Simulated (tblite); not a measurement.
## C5H3 (charge +1): geometry relaxation

The run: geometry relaxation of C5H3, charge +1. Method and program: GFN2-xTB geometry optimisation, gas phase (tblite 0.8.0).

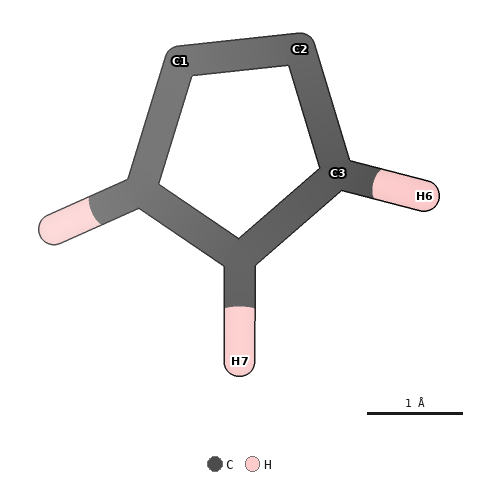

The input geometry (stick view, seen at a tilt; atoms are numbered from 1 in the order of the input).

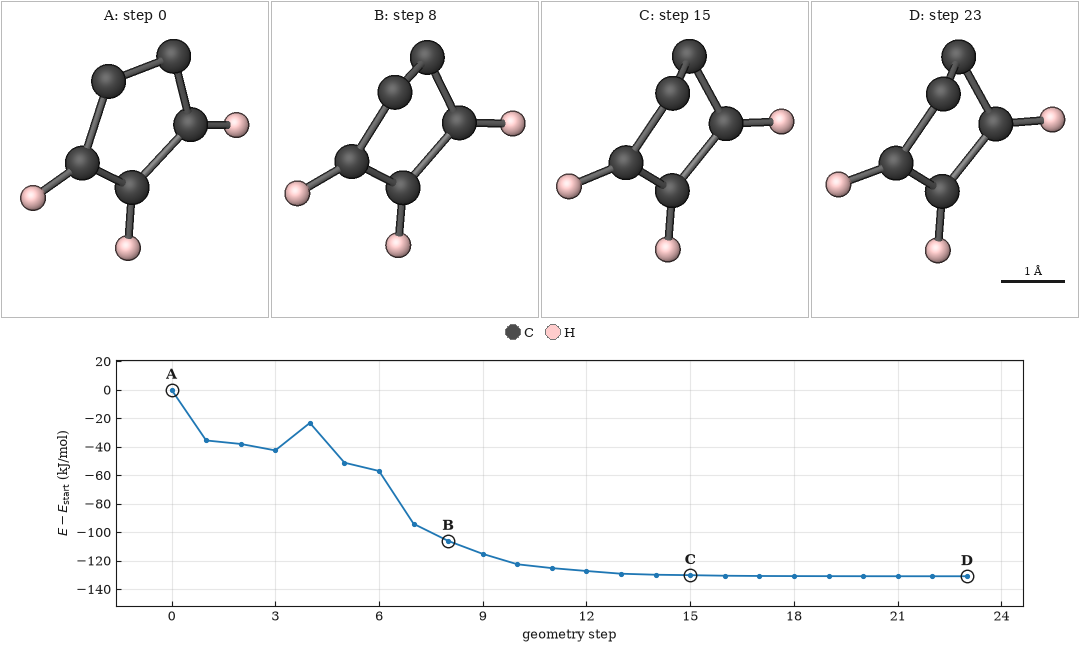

Frames of the relaxation (ball-and-stick view, seen at a tilt) above the curves, on which the letters mark them (steps are counted from 0).

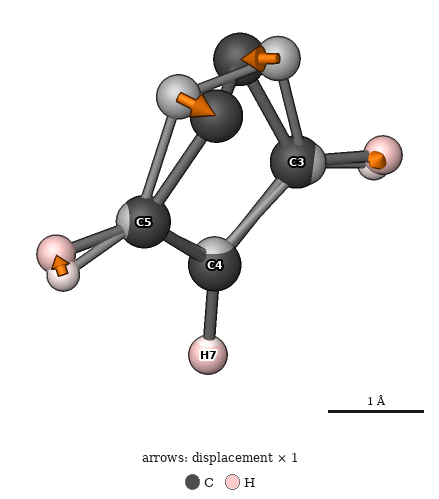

Start (faint) and end (solid) with the displacements as orange arrows, at true length (ball-and-stick view, seen at a tilt). The two geometries are laid on each other by the best rigid fit. The atom that moves furthest after the best rigid fit is C1 (0.46 Å). By element the largest moves are C 0.46 Å, H 0.23 Å. Among the contacts that change: C1–C2 1.403 → 1.312 Å, C2–C3 1.455 → 1.425 Å, C4–H7 1.103 → 1.080 Å, C3–H6 1.064 → 1.082 Å. Among the angles that change: C2–C1–C5 109.8° → 99.8°, C1–C2–C3 107.4° → 99.7°, C3–C4–C5 110.1° → 103.2°. After 23 geometry steps the energy has fallen by 130.9 kJ/mol. The largest force component goes from 4.7 to 0.009 eV/Å. (Atoms are counted from 1 in the order of the input.)

These pictures come from the run below.

Input file
```
{"job": {"kind": "relax", "xc": "GFN2-xTB", "basis": "xTB"}, "charge": 1, "multiplicity": 1}
C     -1.108000     0.724100    -0.192800
C      0.229200     1.125900    -0.329100
C      1.059400    -0.056800    -0.158700
C      0.171000    -1.142700     0.023800
C     -1.168500    -0.679400     0.040700
H      2.121500    -0.089100    -0.211800
H      0.481000    -2.189400     0.178400
H     -2.054600    -1.269600     0.166100
```

The first line tells a small driver script what to run in tblite; the rest is the geometry in Å.

Launch command:
```bash
OMP_NUM_THREADS=1 python <driver script> task.json out
```

The program's output
```
step      E/eV     max force
  0    -310.83193    4.740
  1    -311.20058    0.902
  2    -311.22610    0.622
  3    -311.27301    1.222
  4    -311.07269    4.215
  5    -311.36256    1.508
  6    -311.42279    1.512
  7    -311.80749    2.064
  8    -311.93193    1.538
  9    -312.02638    0.780
 10    -312.10196    0.807
 11    -312.12984    1.370
 12    -312.15086    0.619
 13    -312.17063    0.274
 14    -312.17809    0.194
 15    -312.18124    0.211
 16    -312.18529    0.167
 17    -312.18719    0.099
 18    -312.18798    0.091
 19    -312.18845    0.071
 20    -312.18882    0.047
 21    -312.18905    0.026
 22    -312.18911    0.017
 23    -312.18913    0.009
```

Trajectory as extended XYZ (Å, eV, eV/Å), 24 frames, from step=0 to step=23
```
8
Properties=species:S:1:pos:R:3:forces:R:3 step=0 energy=-310.83193
C    -1.1080    0.7241   -0.1928    4.7330  -0.2460   0.0500
C     0.2292    1.1259   -0.3291   -3.5710  -2.9930   0.4990
C     1.0594   -0.0568   -0.1587   -1.0570   1.0680  -0.2360
C     0.1710   -1.1427    0.0238    0.3510   0.4260   0.0890
C    -1.1685   -0.6794    0.0407   -0.5120   1.1500  -0.3060
H     2.1215   -0.0891   -0.2118    0.5120   0.0740   0.0390
H     0.4810   -2.1894    0.1784   -0.2080   0.6310  -0.1220
H    -2.0546   -1.2696    0.1661   -0.2480  -0.1100  -0.0130
8
Properties=species:S:1:pos:R:3:forces:R:3 step=1 energy=-311.20058
C    -1.0404    0.7206   -0.1921   -0.3950   0.0340   0.4500
C     0.1782    1.0831   -0.3220    0.3930   0.1090  -0.3860
C     1.0443   -0.0416   -0.1621    0.5880  -0.6800  -0.0740
C     0.1760   -1.1367    0.0251   -0.2190   0.4550   0.1020
C    -1.1758   -0.6630    0.0363    0.1010  -0.8110  -0.0020
H     2.1288   -0.0881   -0.2112   -0.2060   0.2230   0.1130
H     0.4781   -2.1804    0.1766   -0.1440   0.5440  -0.0850
H    -2.0582   -1.2712    0.1659   -0.1190   0.1260  -0.1180
8
Properties=species:S:1:pos:R:3:forces:R:3 step=2 energy=-311.22610
C    -1.0430    0.7209   -0.1863    0.1070   0.0320   0.6120
C     0.1814    1.0830   -0.3266    0.0180  -0.2310  -0.5090
C     1.0513   -0.0497   -0.1632    0.0730  -0.2130  -0.0960
C     0.1734   -1.1306    0.0264   -0.0830   0.0570   0.1270
C    -1.1748   -0.6728    0.0361    0.1200  -0.2940  -0.0520
H     2.1265   -0.0852   -0.2097    0.0930   0.1730   0.1560
H     0.4761   -2.1731    0.1755   -0.1280   0.4690  -0.0740
H    -2.0598   -1.2697    0.1644   -0.2010   0.0070  -0.1650
8
Properties=species:S:1:pos:R:3:forces:R:3 step=3 energy=-311.27301
C    -1.0398    0.7220   -0.1623    0.3610   0.0060   1.1670
C     0.1832    1.0742   -0.3461   -0.1280  -0.5650  -1.0480
C     1.0609   -0.0647   -0.1673   -0.5610   0.5590  -0.1290
C     0.1682   -1.1215    0.0316    0.1360  -0.5220   0.1020
C    -1.1705   -0.6918    0.0342   -0.0320   0.5170  -0.0760
H     2.1266   -0.0768   -0.2036    0.4290   0.1160   0.3210
H     0.4701   -2.1509    0.1720    0.0010  -0.0050   0.0070
H    -2.0676   -1.2677    0.1579   -0.2070  -0.1070  -0.3450
8
Properties=species:S:1:pos:R:3:forces:R:3 step=4 energy=-311.07269
C    -1.0268    0.7266   -0.0287    2.1920  -0.3970   0.2660
C     0.1954    1.0277   -0.4578   -1.7290  -1.8810  -0.1580
C     1.0950   -0.1190   -0.1881   -2.5450   3.2460  -0.2910
C     0.1479   -1.0910    0.0558    1.5230  -1.6820  -0.1810
C    -1.1552   -0.7658    0.0252   -1.5660   3.9100  -0.1530
H     2.1337   -0.0374   -0.1686    1.2940  -0.0980   0.3650
H     0.4450   -2.0583    0.1575    0.8230  -2.8390   0.4630
H    -2.1041   -1.2599    0.1211    0.0080  -0.2610  -0.3100
8
Properties=species:S:1:pos:R:3:forces:R:3 step=5 energy=-311.36256
C    -1.0321    0.7224   -0.1168    0.4860  -0.1020   1.3210
C     0.1847    1.0549   -0.3839   -0.3060  -0.7540  -1.2290
C     1.0684   -0.0772   -0.1753   -0.9410   1.1740  -0.1050
C     0.1649   -1.1134    0.0394    0.2570  -0.9320   0.0060
C    -1.1698   -0.7093    0.0309   -0.0430   1.3630  -0.0950
H     2.1312   -0.0630   -0.1908    0.5330   0.0600   0.3870
H     0.4637   -2.1265    0.1682    0.1900  -0.6500   0.1230
H    -2.0799   -1.2650    0.1447   -0.1760  -0.1590  -0.4080
8
Properties=species:S:1:pos:R:3:forces:R:3 step=6 energy=-311.42279
C    -1.0297    0.7212   -0.0977    0.5700  -0.0390   1.2800
C     0.1847    1.0463   -0.4005   -0.4010  -0.7680  -1.2110
C     1.0689   -0.0768   -0.1782   -0.9610   1.1660  -0.0610
C     0.1646   -1.1137    0.0414    0.3010  -0.8890  -0.0280
C    -1.1694   -0.7079    0.0295   -0.1380   1.3060  -0.0800
H     2.1331   -0.0578   -0.1850    0.4780   0.0540   0.3790
H     0.4634   -2.1243    0.1681    0.2120  -0.7430   0.1390
H    -2.0845   -1.2641    0.1389   -0.0620  -0.0880  -0.4170
8
Properties=species:S:1:pos:R:3:forces:R:3 step=7 energy=-311.80749
C    -0.9983    0.7145    0.0997    1.9810  -0.0350  -0.5780
C     0.1754    0.9557   -0.5741   -1.8570  -0.7760   0.4030
C     1.0701   -0.0696   -0.2030   -0.9180   1.1500   0.2390
C     0.1651   -1.1161    0.0572    0.1880  -0.6290  -0.2650
C    -1.1736   -0.6939    0.0162   -0.1080   1.3220   0.1550
H     2.1479   -0.0046   -0.1256   -0.1350  -0.0430   0.0940
H     0.4639   -2.1152    0.1693    0.3300  -1.2600   0.2280
H    -2.1195   -1.2479    0.0767    0.5200   0.2710  -0.2760
8
Properties=species:S:1:pos:R:3:forces:R:3 step=8 energy=-311.93193
C    -0.9825    0.7094    0.1096    1.3030   0.7890  -0.2100
C     0.1580    0.9438   -0.5858   -1.2800  -0.1930   0.0110
C     1.0604   -0.0496   -0.2012   -0.6250   0.0420   0.3770
C     0.1645   -1.1296    0.0531    0.4490  -0.2180  -0.2660
C    -1.1688   -0.6645    0.0175   -0.4080  -0.3900   0.1770
H     2.1446   -0.0014   -0.1189   -0.3160   0.0540   0.0610
H     0.4715   -2.1411    0.1743    0.1190  -0.6320   0.1320
H    -2.1167   -1.2442    0.0679    0.7580   0.5490  -0.2810
8
Properties=species:S:1:pos:R:3:forces:R:3 step=9 energy=-312.02638
C    -0.9528    0.7190    0.1335    0.3320   0.6520   0.0850
C     0.1293    0.9276   -0.6116   -0.5260   0.3030  -0.3240
C     1.0466   -0.0394   -0.1968   -0.3160  -0.6130   0.3220
C     0.1697   -1.1425    0.0484    0.1710  -0.0680  -0.1930
C    -1.1687   -0.6546    0.0200    0.3290  -0.6590   0.2580
H     2.1384    0.0076   -0.1074   -0.5410   0.1440   0.0400
H     0.4771   -2.1627    0.1792    0.0330  -0.2690   0.0670
H    -2.1086   -1.2321    0.0512    0.5180   0.5100  -0.2540
8
Properties=species:S:1:pos:R:3:forces:R:3 step=10 energy=-312.10196
C    -0.9141    0.7353    0.1819   -0.0340   0.2020  -0.1550
C     0.0904    0.9065   -0.6635   -0.0560   0.2690   0.0230
C     1.0270   -0.0394   -0.1908   -0.1720  -0.6170   0.0490
C     0.1751   -1.1586    0.0428    0.0710  -0.1520  -0.0450
C    -1.1555   -0.6493    0.0264    0.6080  -0.4230   0.3210
H     2.1235    0.0262   -0.0880   -0.7150   0.1970  -0.0170
H     0.4833   -2.1874    0.1852   -0.0420   0.0500   0.0000
H    -2.0987   -1.2105    0.0224    0.3400   0.4740  -0.1750
8
Properties=species:S:1:pos:R:3:forces:R:3 step=11 energy=-312.12984
C    -0.8920    0.7498    0.1820   -1.1030  -0.2390   0.7220
C     0.0645    0.9088   -0.6714    1.1460   0.2550  -0.7060
C     1.0077   -0.0478   -0.1831    0.0980  -0.3690  -0.2440
C     0.1809   -1.1746    0.0363   -0.0140  -0.1560   0.1170
C    -1.1356   -0.6515    0.0384    0.4080  -0.2140   0.2680
H     2.1004    0.0337   -0.0841   -0.6070   0.2400   0.0150
H     0.4866   -2.2045    0.1890   -0.0370   0.1250  -0.0390
H    -2.0816   -1.1910    0.0093    0.1090   0.3580  -0.1340
8
Properties=species:S:1:pos:R:3:forces:R:3 step=12 energy=-312.15086
C    -0.8775    0.7545    0.2197    0.0070  -0.3660  -0.4740
C     0.0534    0.8945   -0.7097    0.1690  -0.1160   0.5840
C     0.9944   -0.0548   -0.1856    0.2000  -0.0530  -0.3380
C     0.1856   -1.1881    0.0362   -0.0650   0.0270   0.1350
C    -1.1190   -0.6514    0.0479    0.0630   0.0280   0.1950
H     2.0791    0.0511   -0.0715   -0.4490   0.2110  -0.0430
H     0.4885   -2.2133    0.1913    0.0190  -0.0250  -0.0270
H    -2.0735   -1.1697   -0.0118    0.0560   0.2940  -0.0310
8
Properties=species:S:1:pos:R:3:forces:R:3 step=13 energy=-312.17063
C    -0.8917    0.7477    0.1987   -0.0570  -0.1460  -0.1390
C     0.0690    0.9033   -0.6877    0.1130  -0.0070   0.1840
C     1.0003   -0.0570   -0.1900    0.0490  -0.1210  -0.2090
C     0.1845   -1.1843    0.0388   -0.0050  -0.0110   0.0820
C    -1.1214   -0.6551    0.0496    0.0650   0.0000   0.1340
H     2.0767    0.0469   -0.0793   -0.1840   0.2030   0.0070
H     0.4869   -2.2071    0.1893    0.0460  -0.1240   0.0000
H    -2.0732   -1.1715   -0.0028   -0.0280   0.2050  -0.0590
8
Properties=species:S:1:pos:R:3:forces:R:3 step=14 energy=-312.17809
C    -0.8963    0.7446    0.1907    0.0100  -0.0300  -0.0280
C     0.0753    0.9069   -0.6797   -0.0080   0.0080   0.0550
C     0.9989   -0.0623   -0.1953    0.0490  -0.0670  -0.1340
C     0.1857   -1.1872    0.0407    0.0220  -0.0660   0.0650
C    -1.1169   -0.6575    0.0559   -0.0650  -0.0020   0.0520
H     2.0667    0.0515   -0.0813    0.0540   0.1840   0.0260
H     0.4876   -2.2098    0.1890    0.0530  -0.1370   0.0100
H    -2.0700   -1.1634   -0.0034   -0.1150   0.1110  -0.0450
8
Properties=species:S:1:pos:R:3:forces:R:3 step=15 energy=-312.18124
C    -0.8960    0.7434    0.1899    0.0390  -0.0010   0.0030
C     0.0759    0.9071   -0.6785   -0.0430  -0.0080   0.0210
C     0.9980   -0.0659   -0.1999    0.0330  -0.0540  -0.0780
C     0.1870   -1.1910    0.0425    0.0100  -0.0310   0.0410
C    -1.1149   -0.6583    0.0602   -0.0650  -0.0170   0.0110
H     2.0619    0.0581   -0.0806    0.1350   0.1610   0.0200
H     0.4890   -2.2144    0.1893    0.0440  -0.1130   0.0120
H    -2.0700   -1.1563   -0.0064   -0.1520   0.0640  -0.0300
8
Properties=species:S:1:pos:R:3:forces:R:3 step=16 energy=-312.18529
C    -0.8928    0.7415    0.1924    0.0590   0.0160   0.0170
C     0.0746    0.9049   -0.6794   -0.0630  -0.0350  -0.0010
C     0.9975   -0.0720   -0.2084    0.0530  -0.0080   0.0220
C     0.1886   -1.1967    0.0461    0.0130  -0.0480  -0.0010
C    -1.1130   -0.6597    0.0662   -0.0650  -0.0360  -0.0380
H     2.0581    0.0722   -0.0778    0.1320   0.1010  -0.0100
H     0.4920   -2.2231    0.1901    0.0090  -0.0150   0.0100
H    -2.0740   -1.1442   -0.0128   -0.1380   0.0240   0.0000
8
Properties=species:S:1:pos:R:3:forces:R:3 step=17 energy=-312.18719
C    -0.8892    0.7402    0.1963    0.0440  -0.0100   0.0030
C     0.0724    0.9014   -0.6816   -0.0300  -0.0590   0.0110
C     0.9991   -0.0754   -0.2131    0.0000   0.0010   0.0790
C     0.1894   -1.2003    0.0485    0.0040   0.0100  -0.0390
C    -1.1136   -0.6610    0.0683   -0.0020  -0.0330  -0.0490
H     2.0588    0.0826   -0.0756    0.0760   0.0540  -0.0340
H     0.4938   -2.2276    0.1907   -0.0050   0.0150   0.0120
H    -2.0797   -1.1372   -0.0170   -0.0880   0.0200   0.0170
8
Properties=species:S:1:pos:R:3:forces:R:3 step=18 energy=-312.18798
C    -0.8869    0.7392    0.1988    0.0150  -0.0260  -0.0070
C     0.0711    0.8984   -0.6829    0.0000  -0.0460   0.0120
C     1.0004   -0.0765   -0.2136    0.0110   0.0240   0.0870
C     0.1895   -1.2007    0.0488    0.0070  -0.0240  -0.0390
C    -1.1145   -0.6620    0.0678    0.0050  -0.0200  -0.0410
H     2.0613    0.0877   -0.0750    0.0030   0.0260  -0.0450
H     0.4943   -2.2286    0.1911   -0.0120   0.0310   0.0100
H    -2.0841   -1.1347   -0.0184   -0.0280   0.0340   0.0220
8
Properties=species:S:1:pos:R:3:forces:R:3 step=19 energy=-312.18845
C    -0.8858    0.7383    0.2001   -0.0120  -0.0340  -0.0080
C     0.0706    0.8960   -0.6835    0.0260  -0.0280   0.0100
C     1.0016   -0.0763   -0.2119   -0.0160   0.0120   0.0680
C     0.1896   -1.2011    0.0481   -0.0010   0.0030  -0.0320
C    -1.1152   -0.6629    0.0663    0.0250  -0.0110  -0.0270
H     2.0632    0.0902   -0.0757   -0.0240   0.0150  -0.0390
H     0.4942   -2.2280    0.1914   -0.0050   0.0040   0.0100
H    -2.0871   -1.1334   -0.0183    0.0060   0.0400   0.0180
8
Properties=species:S:1:pos:R:3:forces:R:3 step=20 energy=-312.18882
C    -0.8853    0.7370    0.2005   -0.0270  -0.0230  -0.0010
C     0.0708    0.8939   -0.6834    0.0290   0.0010  -0.0020
C     1.0019   -0.0760   -0.2091    0.0000   0.0100   0.0380
C     0.1897   -1.2015    0.0469    0.0000  -0.0130  -0.0090
C    -1.1151   -0.6639    0.0647    0.0080  -0.0060  -0.0160
H     2.0641    0.0925   -0.0772   -0.0380   0.0050  -0.0270
H     0.4941   -2.2278    0.1919    0.0010  -0.0100   0.0060
H    -2.0891   -1.1314   -0.0178    0.0270   0.0360   0.0120
8
Properties=species:S:1:pos:R:3:forces:R:3 step=21 energy=-312.18905
C    -0.8854    0.7358    0.2003   -0.0230  -0.0070   0.0050
C     0.0714    0.8929   -0.6830    0.0190   0.0150  -0.0070
C     1.0018   -0.0758   -0.2066   -0.0070  -0.0030   0.0100
C     0.1900   -1.2025    0.0460   -0.0020   0.0040   0.0060
C    -1.1147   -0.6647    0.0637    0.0050  -0.0030  -0.0100
H     2.0637    0.0943   -0.0788   -0.0180   0.0010  -0.0110
H     0.4941   -2.2282    0.1924    0.0070  -0.0240   0.0020
H    -2.0899   -1.1290   -0.0173    0.0190   0.0170   0.0050
8
Properties=species:S:1:pos:R:3:forces:R:3 step=22 energy=-312.18911
C    -0.8858    0.7353    0.1998   -0.0090   0.0030   0.0060
C     0.0718    0.8930   -0.6826    0.0040   0.0150  -0.0060
C     1.0014   -0.0760   -0.2057    0.0020  -0.0020   0.0000
C     0.1901   -1.2031    0.0458    0.0010  -0.0040   0.0120
C    -1.1141   -0.6650    0.0634   -0.0030  -0.0010  -0.0100
H     2.0629    0.0952   -0.0797   -0.0030  -0.0010  -0.0040
H     0.4943   -2.2291    0.1926    0.0040  -0.0130   0.0000
H    -2.0896   -1.1275   -0.0172    0.0050   0.0040   0.0020
8
Properties=species:S:1:pos:R:3:forces:R:3 step=23 energy=-312.18913
C    -0.8860    0.7353    0.1997   -0.0020   0.0030   0.0040
C     0.0719    0.8934   -0.6825   -0.0010   0.0070  -0.0020
C     1.0013   -0.0760   -0.2057   -0.0020  -0.0030  -0.0010
C     0.1902   -1.2033    0.0460    0.0010   0.0010   0.0090
C    -1.1140   -0.6650    0.0633    0.0010  -0.0010  -0.0080
H     2.0626    0.0953   -0.0799    0.0030   0.0000  -0.0020
H     0.4944   -2.2296    0.1927    0.0020  -0.0060   0.0000
H    -2.0894   -1.1272   -0.0171   -0.0030  -0.0010   0.0010
```

Key numbers

| quantity | value |
| --- | --- |
| outcome | converged |
| total energy | −312.1891 eV |
| hardware | 1 CPU thread, shared host |
| peak memory | 0.5 GiB |

Run time: the GFN2-xTB geometry optimisation behind this (8 atoms in its input) needed 0.09 s on one thread of AMD EPYC 7B13. The machine was shared, so the time is rough.
